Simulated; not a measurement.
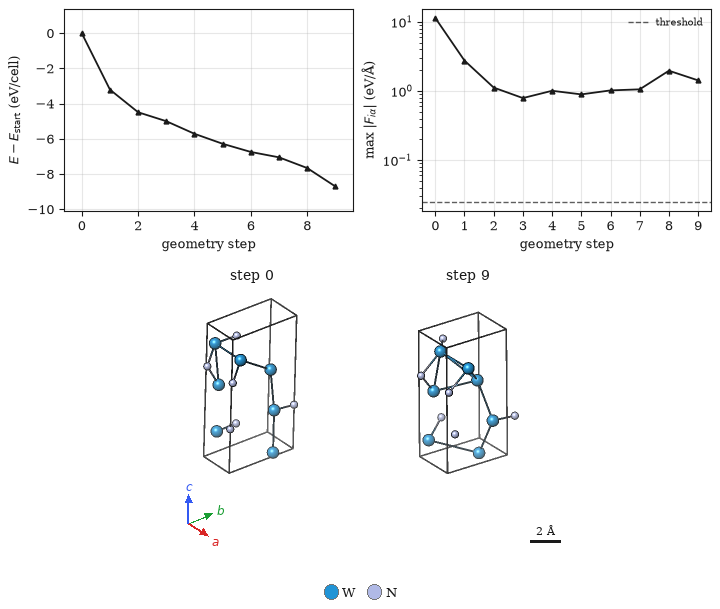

First and last geometry of a relaxation of crystalline W3N2 (a generated structure, set up in P1) (coarse preliminary run), with the history of the run. The picture is a ball-and-stick view of the cell of the calculation, seen from a free direction.

Theory: DFT PBE, scalar-relativistic, plane waves, PAW. Settings: plane-wave cutoff 420 eV; k-point mesh 8 × 4 × 2; occupations gaussian; smearing width 0.2 eV; no spin polarisation; cell and atoms relaxed; force threshold 0.025 eV/Å; at most 60 steps.

Did the run converge, and what did it change?

Answer. The run was cut off at its time limit before the relaxation converged, so the last structure is only a point on the way. After 9 geometry steps the energy has fallen by 8.700 eV per cell of the calculation. Largest force component: 11 eV/Å at the start, 1.4 eV/Å at the end. The pressure goes from 11.31 to 2.27 GPa. The largest move relative to the cell is that of a W atom, 1.02 Å roughly along [3 1 0]. By element the largest moves are W 1.02 Å, N 0.96 Å. The volume changes by −13.4 %, with a 2.742 → 2.816 Å (+2.7 %), b 5.519 → 4.950 Å (−10.3 %), c 9.947 → 9.402 Å (−5.5 %), α 88.1° → 91.5°, β 92.7° → 94.3°, γ 91.1° → 84.7°. Among the contacts that change: W–W 4.492 → 2.978 Å, N–W 3.660 → 2.230 Å, N–W 3.355 → 2.046 Å, W–W 4.391 → 3.097 Å. New near contacts form, among them: N–W (3.28 → 2.02 Å), N–W (3.36 → 2.05 Å), N–W (3.66 → 2.23 Å). Bond angles that change, for instance: W–W–N 86.0° → 133.5°, W–N–W 130.4° → 91.4°, W–N–W 121.7° → 156.6°. The space group stays P1 (No. 1).

Run time: the PBE cell relaxation behind this (10 atoms in its input) was stopped at its time limit after 9.6 min of wall time on one thread of Intel Xeon at 2.5 GHz (Skylake/Cascade Lake), with a peak memory of 0.55 GiB. The command was `dft run input.yaml --threads 1 --pin off --max-ram 2560MiB --backend cpu --events-out ev --progress --plain --runs-dir out`. The host was shared, so the time is rough. The program was a development build.
